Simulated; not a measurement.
# Band structure of WTeSe

A single layer of WTeSe with a hexagonal cell, 3.5 Å from its lowest to its highest nuclei, a = 3.359 Å in the plane. These bands were taken from an LDA calculation by the program (a plane-wave cutoff of 420 eV and 6 × 6 × 1 k-points). Dots are the computed points. Zero is the top of the valence band.

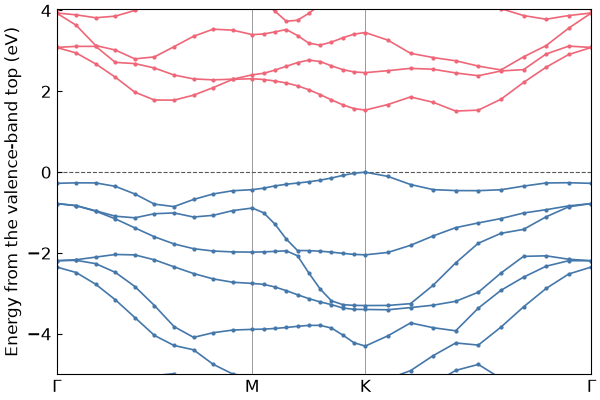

Along this path the valence-band top lies at K and the conduction-band bottom between K and Γ (about 40 % of the way from K). The gap between them is 1.51 eV and indirect; the smallest vertical gap is 1.54 eV, at K. LDA as a rule gives too small a gap, so the measured one is probably larger. Spin–orbit coupling is left out.

```
point  highest filled (eV)  lowest empty (eV)  difference (eV)
    Γ                −0.28               3.09             3.36
    M                −0.43               2.31             2.75
    K                 0.00               1.54             1.54
```

The run (SCF and bands, LDA, TeWSe, 3 atoms, k-mesh 6×6×1, cutoff 420 eV) took 2.8 s on 8 threads of Arm Neoverse V1, shared host.
